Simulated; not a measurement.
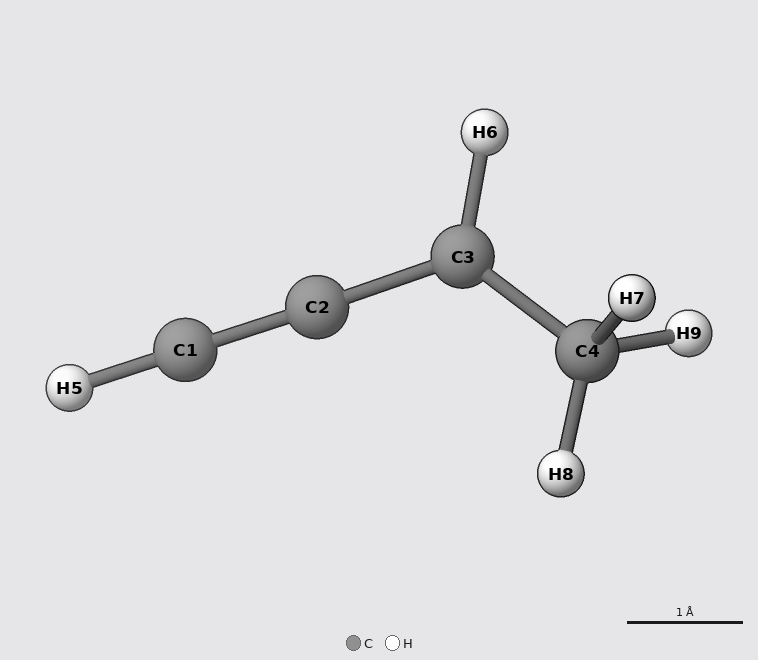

The atoms are numbered. Charge +1, singlet. Computed geometry: PBE-D4/def2-SVP optimisation. No frequency run is at hand to confirm it as a minimum.

Describe the coordination of atom 1.

Answer. C1 has 2 neighbours (C2 at 1.24, H5 at 1.09 Å); the arrangement is linear.

Describe the coordination of atom 3.

Answer. C3 has 3 neighbours (C2 at 1.38, C4 at 1.45, H6 at 1.11 Å); the arrangement is trigonal planar.

What is the geometry at C4?

Answer. C4 has 4 neighbours (C3 at 1.45, H7 at 1.12, H8 at 1.10, H9 at 1.12 Å); the arrangement is tetrahedral.

Describe the coordination of atom 2.

Answer. C2 has 2 neighbours (C1 at 1.24, C3 at 1.38 Å); the arrangement is linear.

Cost: the calculation behind this (9 atoms in its input) took 39 s of wall time on 2 threads of Arm Neoverse V1. The host was shared, so the time is rough. The program was a development build.
